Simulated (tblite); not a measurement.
**Geometry relaxation of C4H9BN2Si (part 1 of 2)**

C4H9BN2Si, computed with GFN2-xTB geometry optimisation, gas phase (tblite 0.8.0).

It belongs to a series of runs on one base structure; here: H on Si replaced by ethynyl.

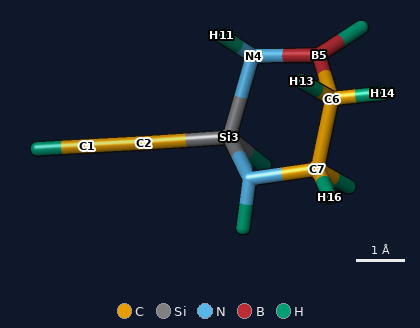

Figure 1. The starting structure (stick view, seen at a tilt; atoms are numbered from 1 in the order of the input).

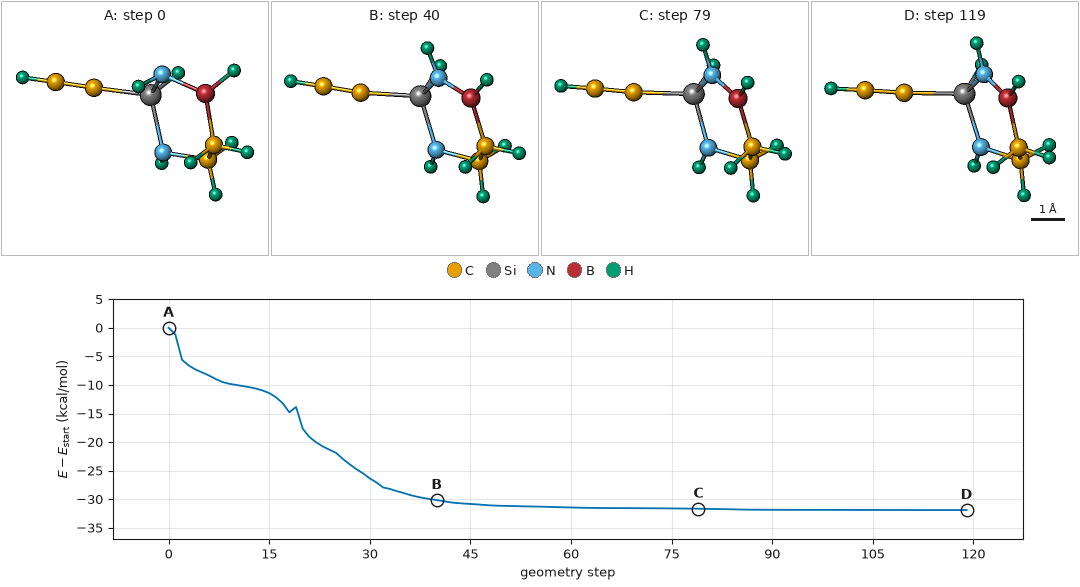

Figure 2. Frames of the relaxation (ball-and-stick view, seen at a tilt) above the curves, on which the letters mark them (steps are counted from 0).

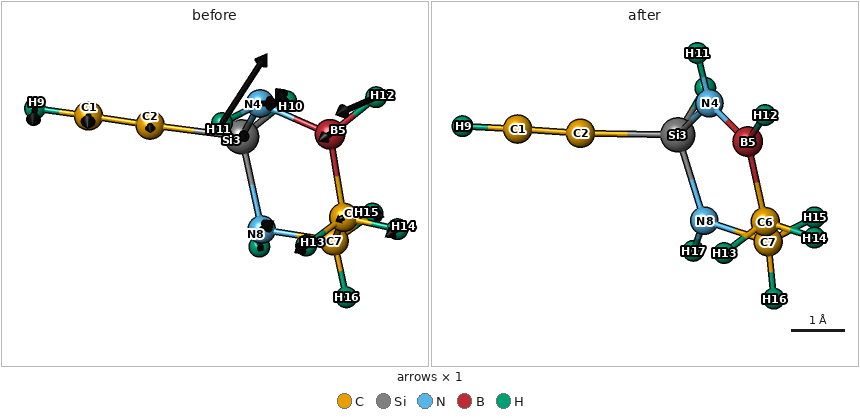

Figure 3. Before (left) and after (right) the relaxation, at one scale (ball-and-stick view, seen at a tilt). The black arrows give the displacements, at true length. The largest move after the best rigid fit is that of H11, 1.77 Å. By element the largest moves are H 1.77 Å, N 0.50 Å, C 0.44 Å, B 0.31 Å, Si 0.26 Å. Among the contacts that change: N4–B5 1.524 → 1.392 Å, Si3–N8 1.808 → 1.712 Å, C2–Si3 1.803 → 1.854 Å, Si3–N4 1.788 → 1.745 Å. Among the angles that change: Si3–N4–B5 107.8° → 125.9°, Si3–N8–H17 106.7° → 119.1°, B5–N4–H11 106.9° → 118.4°. The energy falls by 31.9 kcal/mol in 119 geometry steps. Largest force component: 2.8 eV/Å at the start, 0.007 eV/Å at the end. (Atoms are counted from 1 in the order of the input.)

The input and output of the run follow.

Input file
```
{"job": {"kind": "relax", "xc": "GFN2-xTB", "basis": "xTB"}, "charge": 0, "multiplicity": 1}
C      3.899400    -0.225600    -0.119300
C      2.696500    -0.408100    -0.092700
Si     0.918400    -0.701000    -0.026000
N      0.280700    -0.305800     1.596800
B     -1.230600    -0.153100     1.479600
C     -1.849300     0.761800     0.307500
C     -1.370000     0.274400    -1.070400
N      0.092200     0.388500    -1.208400
H      4.940400    -0.059100    -0.148400
H      0.613300    -2.102900    -0.350300
H      0.658900     0.624000     1.858100
H     -1.951900    -0.786900     2.165700
H     -1.531300     1.816500     0.475900
H     -2.948300     0.712700     0.357200
H     -1.709600    -0.768300    -1.241900
H     -1.856600     0.904500    -1.830600
H      0.340700     0.040300    -2.162700
```

The first line tells a small driver script what to run in tblite; the rest is the geometry in Å.

Run as:
```bash
OMP_NUM_THREADS=1 python <driver script> task.json out
```

Output
```
step      E/eV     max force
  0    -596.08333    2.809
  1    -596.13348    6.505
  2    -596.32645    1.144
  3    -596.36962    0.534
  4    -596.39961    0.357
  5    -596.42238    0.364
  6    -596.44475    0.385
  7    -596.47132    0.400
  8    -596.49415    0.333
  9    -596.50781    0.219
 10    -596.51631    0.223
 11    -596.52471    0.218
 12    -596.53350    0.236
 13    -596.54437    0.281
 14    -596.55870    0.353
 15    -596.57865    0.529
 16    -596.60998    0.874
 17    -596.65542    1.301
 18    -596.72475    1.201
 19    -596.68367    2.677
 20    -596.84930    1.097
 21    -596.91211    0.825
 22    -596.95268    0.986
 23    -596.98381    0.447
 24    -597.00921    0.393
 25    -597.03355    0.542
 26    -597.07939    0.736
 27    -597.11932    0.772
 28    -597.15626    0.895
 29    -597.18843    0.637
 30    -597.22625    0.615
 31    -597.25704    0.516
 32    -597.29504    0.454
 33    -597.30634    0.403
 34    -597.32274    0.257
 35    -597.33644    0.261
 36    -597.35245    0.304
 37    -597.36485    0.387
 38    -597.37520    0.243
 39    -597.38340    0.235
 40    -597.39089    0.295
 41    -597.39949    0.303
 42    -597.40807    0.290
 43    -597.41328    0.175
 44    -597.41715    0.172
 45    -597.42014    0.147
 46    -597.42350    0.204
 47    -597.42759    0.201
 48    -597.43115    0.148
 49    -597.43332    0.150
 50    -597.43460    0.072
 51    -597.43567    0.087
 52    -597.43700    0.098
 53    -597.43828    0.069
 54    -597.43929    0.082
 55    -597.44029    0.091
 56    -597.44155    0.084
 57    -597.44304    0.086
 58    -597.44448    0.081
 59    -597.44578    0.085
 60    -597.44700    0.078
 61    -597.44819    0.073
 62    -597.44929    0.083
 63    -597.45014    0.067
 64    -597.45075    0.068
 65    -597.45118    0.058
 66    -597.45147    0.039
 67    -597.45168    0.034
 68    -597.45188    0.032
 69    -597.45211    0.039
 70    -597.45238    0.053
 71    -597.45268    0.045
 72    -597.45300    0.039
 73    -597.45333    0.053
 74    -597.45370    0.048
 75    -597.45416    0.072
 76    -597.45470    0.069
 77    -597.45525    0.067
 78    -597.45581    0.063
 79    -597.45651    0.084
 80    -597.45739    0.093
 81    -597.45828    0.066
 82    -597.45902    0.073
 83    -597.45979    0.105
 84    -597.46079    0.128
 85    -597.46210    0.118
 86    -597.46330    0.088
 87    -597.46390    0.109
 88    -597.46415    0.090
 89    -597.46436    0.039
 90    -597.46459    0.039
 91    -597.46481    0.040
 92    -597.46496    0.030
 93    -597.46502    0.019
 94    -597.46505    0.027
 95    -597.46510    0.031
 96    -597.46515    0.023
 97    -597.46521    0.018
 98    -597.46528    0.044
 99    -597.46535    0.066
100    -597.46545    0.070
101    -597.46556    0.057
102    -597.46565    0.029
103    -597.46571    0.031
104    -597.46576    0.038
105    -597.46583    0.045
106    -597.46593    0.022
107    -597.46604    0.025
108    -597.46614    0.027
109    -597.46622    0.023
110    -597.46628    0.017
111    -597.46634    0.020
112    -597.46641    0.021
113    -597.46646    0.019
114    -597.46649    0.011
115    -597.46652    0.014
116    -597.46655    0.022
117    -597.46657    0.020
118    -597.46659    0.010
119    -597.46661    0.009
```

Trajectory as extended XYZ (Å, eV, eV/Å), 28 of the 120 frames kept, from step=0 to step=119
```
17
Properties=species:S:1:pos:R:3:forces:R:3 step=0 energy=-596.08333
C     3.8994   -0.2256   -0.1193   -1.5640  -0.2240   0.0280
C     2.6965   -0.4081   -0.0927    2.7510   0.5670  -0.0520
Si    0.9184   -0.7010   -0.0260   -1.7640   0.6690   0.2290
N     0.2807   -0.3058    1.5968   -1.2050   0.9210  -1.0780
B    -1.2306   -0.1531    1.4796    1.1860  -0.0950  -0.1010
C    -1.8493    0.7618    0.3075    0.2850  -0.1330   0.9100
C    -1.3700    0.2744   -1.0704    0.0200   0.3550  -0.1160
N     0.0922    0.3885   -1.2084    0.2400  -1.7380  -0.1890
H     4.9404   -0.0591   -0.1484   -0.1030  -0.0390   0.0000
H     0.6133   -2.1029   -0.3503    0.0040  -0.0520   0.2030
H     0.6589    0.6240    1.8581   -0.2070  -0.8710  -0.1180
H    -1.9519   -0.7869    2.1657    0.3070   0.0130  -0.0400
H    -1.5313    1.8165    0.4759   -0.2440  -0.5790  -0.3800
H    -2.9483    0.7127    0.3572    0.3350   0.2130  -0.2520
H    -1.7096   -0.7683   -1.2419    0.0070   0.3110   0.1530
H    -1.8566    0.9045   -1.8306    0.2110  -0.0850  -0.0570
H     0.3407    0.0403   -2.1627   -0.2580   0.7660   0.8610
17
Properties=species:S:1:pos:R:3:forces:R:3 step=4 energy=-596.39961
C     3.8965   -0.2244   -0.1195    0.0920   0.0440  -0.0020
C     2.7070   -0.3932   -0.0893    0.2100   0.1980   0.0410
Si    0.8888   -0.6830   -0.0215    0.0070  -0.1860  -0.0580
N     0.2328   -0.2709    1.5387    0.0120   0.0790  -0.1710
B    -1.2096   -0.1566    1.4764   -0.0770   0.0980  -0.1480
C    -1.8360    0.7469    0.3319   -0.0780   0.0750  -0.0480
C    -1.3699    0.2820   -1.0610   -0.1250  -0.0290  -0.0680
N     0.0803    0.3148   -1.1948    0.0590  -0.2090  -0.1830
H     4.9435   -0.0612   -0.1490   -0.2770  -0.0770  -0.0010
H     0.6142   -2.1016   -0.3294    0.0360  -0.0430   0.2760
H     0.6565    0.5899    1.8606    0.0480  -0.1460   0.1290
H    -1.9223   -0.7862    2.1616    0.1630  -0.1400   0.1350
H    -1.5400    1.7943    0.4569    0.0430  -0.0730  -0.0800
H    -2.9278    0.7240    0.3447   -0.0020   0.0450  -0.0800
H    -1.7166   -0.7472   -1.2317   -0.2680  -0.0130   0.0680
H    -1.8406    0.9064   -1.8350    0.2150   0.0400   0.0870
H     0.3363    0.0782   -2.1496   -0.0590   0.3370   0.1020
17
Properties=species:S:1:pos:R:3:forces:R:3 step=9 energy=-596.50781
C     3.8989   -0.2120   -0.1193   -0.0930   0.0120   0.0060
C     2.7058   -0.3259   -0.0728   -0.0370  -0.0320  -0.0600
Si    0.9067   -0.7182   -0.0411   -0.1020   0.0620   0.0330
N     0.2147   -0.2372    1.4656    0.0570  -0.0730   0.1640
B    -1.2237   -0.1460    1.4500    0.0800  -0.0720   0.1240
C    -1.8571    0.7522    0.3116    0.0220  -0.0780   0.0520
C    -1.3865    0.2580   -1.0677   -0.0720   0.0270  -0.0240
N     0.0588    0.2278   -1.2040   -0.1210   0.0320  -0.0100
H     4.9363   -0.0753   -0.1519    0.2120   0.0450   0.0020
H     0.6308   -2.1505   -0.2133    0.1140  -0.1500   0.1020
H     0.6849    0.5237    1.9217    0.1160  -0.0820   0.1670
H    -1.8411   -0.8216    2.1968   -0.0280   0.1510  -0.0790
H    -1.5203    1.7852    0.4223   -0.0210   0.0230   0.0050
H    -2.9468    0.7511    0.3075   -0.0440   0.0750  -0.0310
H    -1.8265   -0.7420   -1.2134    0.0100   0.0720  -0.1790
H    -1.7720    0.9363   -1.8305   -0.1490  -0.0310  -0.1430
H     0.3301    0.2065   -2.1714    0.0560   0.0180  -0.1280
17
Properties=species:S:1:pos:R:3:forces:R:3 step=13 energy=-596.54437
C     3.8991   -0.2020   -0.1189    0.0400   0.0200  -0.0160
C     2.7027   -0.3181   -0.0859    0.0260  -0.0400  -0.0660
Si    0.8925   -0.7187   -0.0420    0.1260  -0.0190  -0.0130
N     0.2297   -0.2470    1.4896   -0.0180   0.1010  -0.1330
B    -1.2079   -0.1463    1.4595   -0.0450   0.1290  -0.1030
C    -1.8607    0.7448    0.3089    0.0400   0.0130  -0.1420
C    -1.4087    0.2620   -1.0850    0.0130   0.0150  -0.1000
N     0.0382    0.2161   -1.2199    0.0760  -0.0910  -0.0460
H     4.9505   -0.0714   -0.1506   -0.2800  -0.0040   0.0220
H     0.6664   -2.1880   -0.1581    0.0940   0.2460   0.0460
H     0.7218    0.4815    1.9807    0.0350  -0.2490   0.0880
H    -1.8395   -0.8009    2.1997   -0.0950   0.0570   0.1030
H    -1.5203    1.7815    0.4173    0.0040  -0.0910   0.0080
H    -2.9561    0.7718    0.2964    0.1450  -0.0670   0.1010
H    -1.8554   -0.7301   -1.2545   -0.0020   0.0110  -0.0570
H    -1.7941    0.9363   -1.8579   -0.0700   0.0200   0.0480
H     0.3348    0.2407   -2.1893   -0.0880  -0.0520   0.2610
17
Properties=species:S:1:pos:R:3:forces:R:3 step=18 energy=-596.72475
C     3.8738   -0.1641   -0.1291   -0.1600  -0.0490  -0.0380
C     2.6859   -0.2954   -0.1650   -0.1160   0.1490  -0.0500
Si    0.9087   -0.7108   -0.0553   -0.4790   0.4110   0.1600
N     0.2341   -0.1401    1.4412   -0.0970   0.4810   0.0660
B    -1.1872   -0.0956    1.4434    0.1780  -0.2210   0.2430
C    -1.8429    0.7044    0.2303   -0.1540   0.0210   0.3740
C    -1.4626    0.2597   -1.1751   -0.1030  -0.2380   0.2500
N    -0.0258    0.0784   -1.2541   -0.4470   0.0530   0.4670
H     4.9007   -0.0515   -0.1350    0.7800   0.1440  -0.0010
H     0.8382   -2.1629    0.0623   -0.0860  -0.4150  -0.2530
H     0.8341    0.1074    2.2200   -0.4000  -0.6830  -0.1080
H    -1.8393   -0.6626    2.2679    0.2330   0.4830  -0.0220
H    -1.4963    1.7250    0.3828    0.2710   0.2370  -0.1490
H    -2.9165    0.7892    0.3098   -0.4980  -0.2620  -0.0760
H    -1.9725   -0.6815   -1.4045   -0.0660  -0.2940   0.0840
H    -1.8597    0.9701   -1.9163    0.5190   0.0950   0.0730
H     0.3204    0.3423   -2.1333    0.6250   0.0890  -1.0220
17
Properties=species:S:1:pos:R:3:forces:R:3 step=22 energy=-596.95268
C     3.8686   -0.1545   -0.1400    0.0740   0.0220  -0.0390
C     2.6739   -0.2633   -0.1934    0.2080   0.1530   0.0390
Si    0.8881   -0.6809   -0.0478    0.0130   0.0600  -0.1640
N     0.2278   -0.0179    1.4169    0.4440  -0.2890   0.8320
B    -1.1768   -0.0814    1.4432   -0.1130   0.3200   0.0350
C    -1.8547    0.7008    0.2277   -0.1010  -0.0270   0.1520
C    -1.4853    0.2300   -1.1852   -0.0130   0.0990   0.2260
N    -0.0541    0.0313   -1.2858   -0.0740  -0.1480   0.3190
H     4.9157   -0.0353   -0.1291   -0.0490   0.0280  -0.0280
H     0.8823   -2.1558    0.1070   -0.1420  -0.0140  -0.2360
H     0.8015   -0.1323    2.2648   -0.6160  -0.1960  -0.5990
H    -1.8074   -0.5718    2.3101    0.1410   0.1820   0.0920
H    -1.4572    1.7203    0.3486   -0.2340  -0.1130  -0.1560
H    -2.9425    0.7543    0.3138    0.0390   0.0160  -0.0850
H    -2.0282   -0.6989   -1.4266    0.0890   0.0520   0.0760
H    -1.8052    0.9953   -1.9050    0.1100  -0.1360  -0.0250
H     0.3466    0.3723   -2.1291    0.2230  -0.0080  -0.4400
17
Properties=species:S:1:pos:R:3:forces:R:3 step=26 energy=-597.07939
C     3.8882   -0.1480   -0.1567    0.0420   0.0790   0.0120
C     2.6937   -0.2373   -0.2011   -0.1510   0.1030   0.0930
Si    0.9011   -0.6372   -0.0459    0.1170  -0.1730   0.1880
N     0.2293   -0.0192    1.4495   -0.3250  -0.4250  -0.5050
B    -1.1788   -0.0014    1.4746    0.1410  -0.1200   0.1170
C    -1.8731    0.6956    0.2439    0.1210   0.0600  -0.1800
C    -1.4747    0.2279   -1.1565    0.2040  -0.1100  -0.2860
N    -0.0412    0.0478   -1.2807    0.2280   0.2490  -0.1330
H     4.9256   -0.0115   -0.1336    0.2380   0.0170  -0.0570
H     0.8526   -2.1200    0.0004   -0.0530   0.0000  -0.0350
H     0.7091   -0.3235    2.2700    0.2280  -0.1330   0.4360
H    -1.7961   -0.4526    2.3657    0.0460   0.1680   0.1860
H    -1.5030    1.7156    0.3135   -0.1760   0.3740   0.0320
H    -2.9570    0.7163    0.3193   -0.1040   0.0320  -0.0910
H    -1.9892   -0.7084   -1.4103   -0.0480  -0.0810   0.0850
H    -1.7759    0.9730   -1.8954   -0.1420   0.0740  -0.0680
H     0.3825    0.2949   -2.1666   -0.3670  -0.1130   0.2070
17
Properties=species:S:1:pos:R:3:forces:R:3 step=31 energy=-597.25704
C     3.9280   -0.1113   -0.1692    0.0060   0.0820   0.0500
C     2.7274   -0.1807   -0.1687    0.0580  -0.0660   0.1220
Si    0.9401   -0.6466   -0.0417   -0.0800   0.1160  -0.3730
N     0.1906   -0.2212    1.4701    0.0250   0.0080  -0.0960
B    -1.1706    0.0667    1.5206   -0.4000  -0.1270  -0.3000
C    -1.8668    0.7264    0.2347   -0.0970   0.1000   0.0470
C    -1.4242    0.2331   -1.1581   -0.1770   0.1430   0.2760
N     0.0248    0.1579   -1.2525   -0.2650   0.1150   0.3200
H     4.9769    0.0179   -0.1635   -0.1570   0.0040  -0.0650
H     0.7946   -2.1016   -0.1620    0.1710  -0.3090   0.0500
H     0.6315   -0.5185    2.3247    0.1390  -0.1050  -0.0430
H    -1.7813   -0.2531    2.4768   -0.0230   0.3330   0.0390
H    -1.6439    1.7987    0.2824    0.1550  -0.0300   0.0230
H    -2.9621    0.6847    0.2862    0.1410  -0.1910  -0.0470
H    -1.9127   -0.7357   -1.3697    0.2120   0.0170   0.0950
H    -1.8008    0.9366   -1.9168    0.1640  -0.0670   0.0690
H     0.3413    0.1584   -2.2034    0.1300  -0.0230  -0.1670
17
Properties=species:S:1:pos:R:3:forces:R:3 step=35 energy=-597.33644
C     3.9319   -0.0839   -0.1649   -0.0440   0.0070   0.0230
C     2.7344   -0.1824   -0.1354   -0.1110  -0.0500   0.0430
Si    0.9393   -0.6456   -0.0715    0.0050  -0.2080   0.1330
N     0.1527   -0.2968    1.4498   -0.0900  -0.0780  -0.2030
B    -1.1945    0.0645    1.5090    0.0220   0.2070   0.1580
C    -1.8751    0.7504    0.2382    0.0200  -0.1470   0.0610
C    -1.4119    0.2497   -1.1304   -0.0060   0.0780   0.0020
N     0.0356    0.2339   -1.2345    0.1440  -0.0730   0.0220
H     4.9784    0.0374   -0.1874   -0.0540   0.0450  -0.0150
H     0.8120   -2.1175   -0.2383    0.1760   0.0140   0.0310
H     0.5994   -0.6230    2.2928    0.0370  -0.0350  -0.0640
H    -1.7889   -0.0861    2.5215    0.0720   0.1270  -0.1290
H    -1.6663    1.8289    0.2835   -0.0610  -0.2040   0.0760
H    -2.9592    0.6268    0.2768   -0.0320   0.1440  -0.0200
H    -1.8322   -0.7497   -1.3216   -0.0230   0.0050   0.0480
H    -1.7887    0.9204   -1.9086   -0.0740   0.0150  -0.0770
H     0.3261    0.0851   -2.1889    0.0210   0.1530  -0.0910
17
Properties=species:S:1:pos:R:3:forces:R:3 step=40 energy=-597.39089
C     3.9071   -0.0564   -0.1524   -0.0060  -0.0400  -0.0190
C     2.7132   -0.1820   -0.0956   -0.0320  -0.0400  -0.0430
Si    0.9348   -0.7049   -0.0861   -0.0050   0.0570  -0.0570
N     0.1137   -0.3793    1.4148    0.1070  -0.1000   0.1820
B    -1.1887    0.1063    1.5161    0.0210  -0.1310   0.0190
C    -1.8874    0.7361    0.2391    0.0310   0.1170  -0.0620
C    -1.4059    0.2576   -1.1270    0.0300  -0.1230  -0.0490
N     0.0500    0.2283   -1.2293   -0.0680  -0.1670  -0.1150
H     4.9525    0.0664   -0.2087   -0.0670   0.0830   0.0420
H     0.9132   -2.1799   -0.2141    0.0310  -0.0050  -0.0830
H     0.5931   -0.7146    2.2443   -0.2210   0.1100  -0.1610
H    -1.7549    0.0720    2.5431    0.0320   0.0800   0.1020
H    -1.6820    1.8043    0.3062    0.0130   0.2170   0.0220
H    -2.9766    0.6420    0.2536    0.0510  -0.0380   0.0700
H    -1.8270   -0.7443   -1.2924   -0.0150  -0.0390  -0.1370
H    -1.7852    0.9182   -1.9200    0.0220  -0.0660   0.1070
H     0.3230    0.1424   -2.2016    0.0760   0.0860   0.1800
17
Properties=species:S:1:pos:R:3:forces:R:3 step=44 energy=-597.41715
C     3.8929   -0.0524   -0.1541    0.0060   0.0270  -0.0050
C     2.7002   -0.1815   -0.0922    0.0100  -0.0080  -0.0370
Si    0.9327   -0.7261   -0.0915   -0.0220  -0.1000   0.0470
N     0.0921   -0.4239    1.4058   -0.1010  -0.0130  -0.0520
B    -1.1857    0.1199    1.5250    0.0370   0.0290  -0.0240
C    -1.8784    0.7488    0.2371   -0.0100  -0.0100   0.0500
C    -1.4050    0.2372   -1.1274   -0.0400   0.0690   0.0260
N     0.0441    0.1892   -1.2333    0.0140   0.0030   0.0320
H     4.9323    0.1039   -0.2072    0.0020   0.0510   0.0320
H     0.9645   -2.2000   -0.2295   -0.0250  -0.0160  -0.0610
H     0.5496   -0.7791    2.2285    0.0070  -0.0010   0.1250
H    -1.7180    0.1738    2.5771    0.0810  -0.0010  -0.0790
H    -1.6962    1.8288    0.3108    0.0690  -0.0790  -0.1360
H    -2.9658    0.6427    0.2578    0.0060  -0.0360   0.0600
H    -1.8382   -0.7586   -1.3125   -0.0350   0.0430   0.0530
H    -1.7762    0.9064   -1.9092   -0.0310   0.0200  -0.0720
H     0.3484    0.1828   -2.1952    0.0330   0.0220   0.0400
```

The GFN2-xTB geometry optimisation behind this (17 atoms in its input) took 1.5 s (wall time) on one thread of Arm Neoverse N1, with a peak memory of 0.18 GiB. The host was shared with other jobs, which can slow a run.
